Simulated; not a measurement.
# S + HNa (NaHS) (triplet): an exchange reaction of three atoms

How does the energy of S + HNa (the system S + HNa), spin multiplicity 3 change over two coordinates at once? A grid of runs gives the map.

Method: UHF/aug-cc-pVTZ; program: unnamed code.

## 1. The part S (triplet) alone

Contents of input.yaml:

```yaml
crystal:
  periodic: [false, false, false]
  atoms:
    - { symbol: S, position_ang: [0.0, 0.0, 0.0] }
magnetization:
  spin_polarized: true
  initial_magnetization: 2
basis:
  gaussian: { orbitals: aug-cc-pVTZ }
hamiltonian:
  xc: hf
```

Run with:

```
$ dft run input.yaml --threads 1 --pin off --max-ram 2560MiB --backend cpu --events-out ev --progress --plain --runs-dir out
```

What it wrote:

```text
Warning: RAYON_NUM_THREADS=1 ignored (pool sized by the plan → 1); use --threads N
Engine: dft, x86_64-unknown-linux-gnu
Functional definition: HF
  exchange = exact_x
  correlation = 0
441 factors; their error is unknown
mean field evaluation 1: about -10816.2794 eV, gradient 5.3e0 eV
mean field evaluation 2: about -10816.5196 eV, gradient 2.1e0 eV
mean field evaluation 4: about -10816.5730 eV, gradient 2.2e-1 eV
mean field evaluation 8: about -10816.7943 eV, gradient 1.8e-4 eV
mean field evaluation 16: about -10816.7925 eV, gradient 2.1e-1 eV
mean field evaluation 32: about -10816.7391 eV, gradient 2.1e0 eV
mean field -10816.79425088 eV, -397.5098568334 hartree, gradient 7.6e-6 eV, S^2 2.012872; 0 other end points of the search recorded, 0 dependent functions left out
reference -10816.79425088 eV, -397.5098568334 hartree; 9, 7 occupied and 41, 43 virtual orbitals, 441 factors
Total energy: -10816.79425088 eV, -397.5098568334 hartree
```

Wall time 0.18 s (1 thread of Intel Xeon 6975P-C (Granite Rapids), shared host); peak memory 0.092 GiB.

## 2. Reference: NaH by itself

Contents of input.yaml:

```yaml
crystal:
  periodic: [false, false, false]
  atoms:
    - { symbol: H, position_ang: [0.0, 0.0, 0.0] }
    - { symbol: Na, position_ang: [1.97, 0.0, 0.0] }
basis:
  gaussian: { orbitals: aug-cc-pVTZ }
hamiltonian:
  xc: hf
output:
  forces: true
relax:
  f_tol: 0.003
  max_steps: 120
```

Run with:

```
$ dft run input.yaml --threads 1 --pin off --max-ram 2560MiB --backend cpu --events-out ev --progress --plain --runs-dir out
```

What it wrote (excerpt; [...] marks lines left out):

```text
Warning: RAYON_NUM_THREADS=1 ignored (pool sized by the plan → 1); use --threads N
[...]
Functional definition: HF
[...]
450 factors; their error is unknown
[...]
mean field -4418.88261946 eV, -162.3909410388 hartree, gradient 7.9e-6 eV, S^2 0.000000; 0 other end points of the search recorded, 0 dependent functions left out
[...]
reference -4418.88261946 eV, -162.3909410388 hartree; 6, 6 occupied and 67, 67 virtual orbitals, 450 factors
relax step   1: F+E_penalty+E_count = -4418.88261946 eV  Δ(F+E_penalty+E_count) = +0.000e0 eV  max|allowed force component| = 2.290e-1 eV/Å  Δτ_max = 0.0000 Å  (24 SCF iters, accepted)
[...]
relax step   3: F+E_penalty+E_count = -4418.88854395 eV  Δ(F+E_penalty+E_count) = -3.877e-3 eV  max|allowed force component| = 1.811e-2 eV/Å  Δτ_max = 0.0177 Å  (21 SCF iters, accepted)
[...]
relax step   4: F+E_penalty+E_count = -4418.88857680 eV  Δ(F+E_penalty+E_count) = -3.286e-5 eV  max|allowed force component| = 1.946e-3 eV/Å  Δτ_max = 0.0020 Å  (21 SCF iters, accepted)
450 factors; their error is unknown
mean field -4418.88857680 eV, -162.3911599673 hartree, gradient 1.4e-5 eV, S^2 0.000000; 1 other end points of the search recorded, 0 dependent functions left out
[...]
reference -4418.88857680 eV, -162.3911599673 hartree; 6, 6 occupied and 67, 67 virtual orbitals, 450 factors
Total energy: -4418.88857680 eV, -162.3911599673 hartree
Atom 0 at     0.025133     0.000000    -0.000000 Å, force     0.001946    -0.000000     0.000000 eV/Å
Atom 1 at     1.944867    -0.000000     0.000000 Å, force    -0.001946     0.000000    -0.000000 eV/Å
Dipole moment:     1.487023     0.000000     0.000000 e Å
```

It took 0.85 s on 1 thread of Intel Xeon 6975P-C (Granite Rapids), shared host; peak memory 0.12 GiB.

Step by step:

```
step  energy from step 1 (eV)  largest force component (eV/Å)
   1                   0.0000                          0.2290
   2                  -0.0020                          0.2039
   3                  -0.0059                          0.0181
   4                  -0.0060                          0.0019
```

The bond:

```
  bond  before (Å)  after (Å)  change (Å)
H1–Na2       1.970      1.920      -0.050
```

## 3. Plan of the scan

The axes are (1) distance S1–H2: 11 values from 1.088 to 3.488 Å; (2) distance H2–Na3: 11 values from 1.576 to 3.976 Å.

Nothing else is relaxed (the angle S1–H2–Na3 is fixed at 180 degrees). Energies count from S far from the relaxed HNa (each part in its own basis).

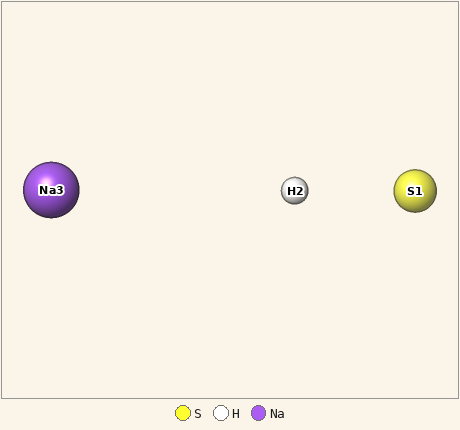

The geometry at distance S1–H2 = 1.817 Å, distance H2–Na3 = 3.669 Å.

Of the runs on the grid, 3 are shown in the steps below; the others differ only in the two coordinates.

## 4. The run at distance S1–H2 = 1.817 Å, distance H2–Na3 = 3.669 Å

Contents of input.yaml:

```yaml
crystal:
  periodic: [false, false, false]
  atoms:
    - { symbol: S, position_ang: [-1.817, 0.0, 0.0] }
    - { symbol: H, position_ang: [0.0, 0.0, 0.0] }
    - { symbol: Na, position_ang: [3.669, 0.0, 0.0] }
magnetization:
  spin_polarized: true
  initial_magnetization: 2
basis:
  gaussian: { orbitals: aug-cc-pVTZ }
hamiltonian:
  xc: hf
output:
  forces: true
```

Run with:

```
$ dft run input.yaml --threads 1 --pin off --max-ram 2560MiB --backend cpu --events-out ev --progress --plain --runs-dir out
```

What it wrote (excerpt; [...] marks lines left out):

```text
Warning: RAYON_NUM_THREADS=1 ignored (pool sized by the plan → 1); use --threads N
[...]
Functional definition: HF
[...]
891 factors; their error is unknown
[...]
mean field -15235.82711017 eV, -559.9063190844 hartree, gradient 2.1e-5 eV, S^2 2.185757; 0 other end points of the search recorded, 0 dependent functions left out
[...]
reference -15235.82711017 eV, -559.9063190844 hartree; 15, 13 occupied and 108, 110 virtual orbitals, 891 factors
Total energy: -15235.82711017 eV, -559.9063190844 hartree
Atom 0 at    -1.817000     0.000000     0.000000 Å, force     3.502658     0.000000    -0.000000 eV/Å
Atom 1 at     0.000000     0.000000     0.000000 Å, force    -3.456576    -0.000000     0.000000 eV/Å
Atom 2 at     3.669000     0.000000     0.000000 Å, force    -0.046082     0.000000    -0.000000 eV/Å
Dipole moment:     0.416072     0.000000     0.000000 e Å
```

It took 2.7 s on 1 thread of Intel Xeon 6975P-C (Granite Rapids), shared host; peak memory 0.22 GiB.

On the map this point reads −0.14 eV.

## 5. Point distance S1–H2 = 1.384 Å, distance H2–Na3 = 3.976 Å

Contents of input.yaml:

```yaml
crystal:
  periodic: [false, false, false]
  atoms:
    - { symbol: S, position_ang: [-1.384, 0.0, 0.0] }
    - { symbol: H, position_ang: [0.0, 0.0, 0.0] }
    - { symbol: Na, position_ang: [3.976, 0.0, 0.0] }
magnetization:
  spin_polarized: true
  initial_magnetization: 2
basis:
  gaussian: { orbitals: aug-cc-pVTZ }
hamiltonian:
  xc: hf
output:
  forces: true
```

Run with:

```
$ dft run input.yaml --threads 1 --pin off --max-ram 2560MiB --backend cpu --events-out ev --progress --plain --runs-dir out
```

What it wrote (excerpt; [...] marks lines left out):

```text
Warning: RAYON_NUM_THREADS=1 ignored (pool sized by the plan → 1); use --threads N
[...]
Functional definition: HF
[...]
891 factors; their error is unknown
[...]
mean field -15237.35016087 eV, -559.9622901652 hartree, gradient 1.3e-5 eV, S^2 2.014120; 0 other end points of the search recorded, 0 dependent functions left out
[...]
reference -15237.35016087 eV, -559.9622901652 hartree; 15, 13 occupied and 108, 110 virtual orbitals, 891 factors
Total energy: -15237.35016087 eV, -559.9622901652 hartree
Atom 0 at    -1.384000     0.000000     0.000000 Å, force     1.265964     0.000000     0.000000 eV/Å
Atom 1 at     0.000000     0.000000     0.000000 Å, force    -1.291083    -0.000000    -0.000000 eV/Å
Atom 2 at     3.976000     0.000000     0.000000 Å, force     0.025120     0.000000     0.000000 eV/Å
Dipole moment:     0.265070     0.000000     0.000000 e Å
```

It took 1.6 s on 1 thread of Intel Xeon 6975P-C (Granite Rapids), shared host; peak memory 0.22 GiB.

Energy on the map's scale: −1.67 eV.

## 6. Grid point distance S1–H2 = 2.884 Å, distance H2–Na3 = 2.551 Å

Contents of input.yaml:

```yaml
crystal:
  periodic: [false, false, false]
  atoms:
    - { symbol: S, position_ang: [-2.884, 0.0, 0.0] }
    - { symbol: H, position_ang: [0.0, 0.0, 0.0] }
    - { symbol: Na, position_ang: [2.551, 0.0, 0.0] }
magnetization:
  spin_polarized: true
  initial_magnetization: 2
basis:
  gaussian: { orbitals: aug-cc-pVTZ }
hamiltonian:
  xc: hf
output:
  forces: true
```

Run with:

```
$ dft run input.yaml --threads 1 --pin off --max-ram 2560MiB --backend cpu --events-out ev --progress --plain --runs-dir out
```

What it wrote (excerpt; [...] marks lines left out):

```text
Warning: RAYON_NUM_THREADS=1 ignored (pool sized by the plan → 1); use --threads N
[...]
Functional definition: HF
[...]
891 factors; their error is unknown
[...]
mean field -15235.25398678 eV, -559.8852571882 hartree, gradient 2.2e-6 eV, S^2 2.322580; 5 other end points of the search recorded, 0 dependent functions left out
[...]
reference -15235.25398678 eV, -559.8852571882 hartree; 15, 13 occupied and 108, 110 virtual orbitals, 891 factors
Total energy: -15235.25398678 eV, -559.8852571882 hartree
Atom 0 at    -2.884000     0.000000     0.000000 Å, force     0.060290    -0.000000     0.000000 eV/Å
Atom 1 at     0.000000     0.000000     0.000000 Å, force     0.807326    -0.000000    -0.000000 eV/Å
Atom 2 at     2.551000     0.000000     0.000000 Å, force    -0.867616     0.000000    -0.000000 eV/Å
Dipole moment:     1.551264     0.000000     0.000000 e Å
```

Wall time 14 s (1 thread of Intel Xeon 6975P-C (Granite Rapids), shared host); peak memory 0.29 GiB.

On the map this point reads 0.43 eV.

## 7. Energy over the grid

110 points were computed, and 11 have no value (skipped by design, atoms too close, or no result). Energies in eV, from S far from the relaxed HNa (each part in its own basis):

| distance H2–Na3 (Å) ↓, distance S1–H2 (Å) → | 1.088 | 1.208 | 1.384 | 1.590 | 1.817 | 2.063 | 2.323 | 2.598 | 2.884 | 3.181 | 3.488 |
| --- | --- | --- | --- | --- | --- | --- | --- | --- | --- | --- | --- |
| 3.976 | −0.34 | −1.42 | −1.67 | −1.07 | −0.13 | 0.46 | 0.71 | 0.81 | 0.85 | 0.87 | 0.87 |
| 3.669 | −0.33 | −1.40 | −1.66 | – | −0.14 | 0.44 | 0.69 | – | 0.83 | 0.84 | 0.85 |
| 3.372 | −0.31 | −1.38 | −1.64 | −1.06 | −0.16 | 0.41 | 0.65 | 0.75 | 0.79 | 0.80 | 0.81 |
| 3.086 | −0.27 | −1.35 | −1.61 | −1.05 | −0.19 | – | 0.59 | – | 0.72 | – | 0.74 |
| 2.811 | −0.22 | −1.30 | −1.57 | −1.02 | −0.22 | 0.28 | 0.49 | 0.57 | 0.61 | 0.62 | 0.62 |
| 2.551 | −0.14 | −1.22 | −1.50 | – | −0.27 | 0.15 | 0.33 | – | 0.43 | 0.44 | 0.45 |
| 2.305 | −0.04 | −1.12 | −1.41 | −0.92 | −0.30 | 0.00 | 0.11 | 0.16 | 0.17 | 0.18 | 0.20 |
| 2.078 | 0.11 | −0.97 | −1.26 | – | −0.29 | −0.11 | −0.05 | – | −0.02 | – | 0.00 |
| 1.872 | 0.32 | −0.76 | −1.05 | −0.60 | −0.19 | −0.09 | −0.07 | −0.07 | −0.06 | −0.06 | −0.05 |
| 1.696 | 0.61 | −0.46 | −0.74 | – | 0.06 | 0.09 | 0.09 | 0.09 | 0.09 | 0.09 | 0.10 |
| 1.576 | 0.93 | −0.15 | −0.42 | 0.03 | 0.38 | 0.38 | 0.36 | 0.36 | 0.36 | 0.36 | 0.37 |

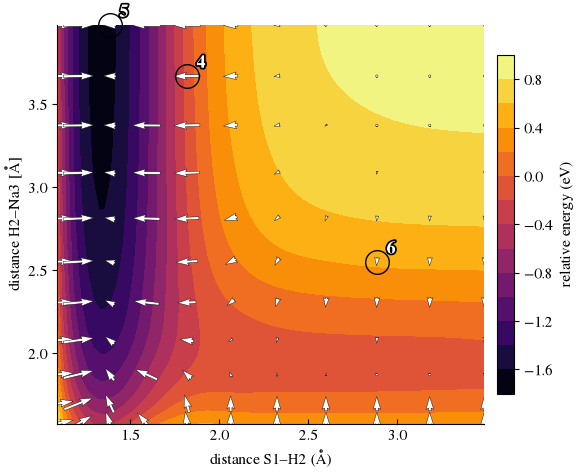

The map; numbers mark the steps of this session that print a point's run. In the figure: filled contours, arrows along the force (downhill), longer where it is stronger.

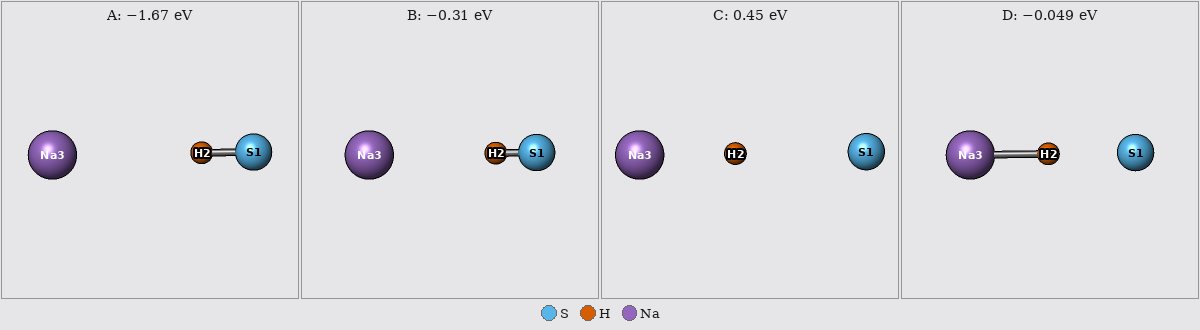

Structures on the grid, at one scale: A at distance S1–H2 = 1.384 Å, distance H2–Na3 = 3.976 Å; B at distance S1–H2 = 1.088 Å, distance H2–Na3 = 3.372 Å; C at distance S1–H2 = 3.488 Å, distance H2–Na3 = 2.551 Å; D at distance S1–H2 = 2.323 Å, distance H2–Na3 = 2.078 Å.

On the same grid, dipole moment (D):

```
distance H2–Na3 (Å) ↓, distance S1–H2 (Å) →  1.088  1.208  1.384  1.590  1.817  2.063  2.323  2.598  2.884  3.181  3.488
                                      3.976    1.2    1.2    1.3    1.4    1.6    1.3    1.0    0.8    0.8    0.7    0.7
                                      3.669    1.1    1.1    1.3      –    2.0    1.7    1.4      –    1.2    1.2    1.1
                                      3.372    0.9    1.0    1.2    1.6    2.5    2.4    2.1    2.0    1.9    1.9    1.8
                                      3.086    0.7    0.8    1.1    1.7    3.2      –    3.3      –    3.0      –    2.9
                                      2.811    0.3    0.5    0.8    1.8    4.1    5.1    5.1    4.9    4.8    4.7    4.5
                                      2.551    0.1    0.0    0.5      –    5.1    7.6    8.2      –    7.5    7.1    6.9
                                      2.305    0.7    0.5    0.1    1.8    6.2    9.5   10.0    9.8    9.4    9.1    8.9
                                      2.078    1.3    1.1    0.5      –    6.9    9.7    9.7      –    8.7      –    8.2
                                      1.872    1.8    1.6    1.0    1.4    7.3    9.4    9.1    8.5    8.0    7.7    7.6
                                      1.696    2.2    2.1    1.5      –    7.2    9.0    8.6    8.0    7.5    7.2    7.1
                                      1.576    2.5    2.4    1.9    0.5    6.9    8.7    8.3    7.7    7.2    6.9    6.7
```

## 8. Outcome

| quantity | value |
| --- | --- |
| lowest point | distance S1–H2 = 1.384 Å, distance H2–Na3 = 3.976 Å, −1.67 eV |
| highest computed point (blank points may lie higher) | distance S1–H2 = 1.088 Å, distance H2–Na3 = 1.576 Å, 2.59 eV above the lowest |
| dipole moment (D) | 0.0 at distance S1–H2 = 1.208 Å, distance H2–Na3 = 2.551 Å to 10.0 at distance S1–H2 = 2.323 Å, distance H2–Na3 = 2.305 Å; 1.3 at the lowest point |
| time for the whole task | 14 min on 1 thread, shared host |

In words: The lowest computed point is at distance S1–H2 = 1.384 Å, distance H2–Na3 = 3.976 Å, −1.67 eV from S far from the relaxed HNa (each part in its own basis). It lies at the edge of the scanned range, so the true minimum may lie outside. The highest computed point, distance S1–H2 = 1.088 Å, distance H2–Na3 = 1.576 Å, lies 2.59 eV above the lowest. Between some neighbouring points the energy changes steeply; a change of electronic state there was not ruled out.
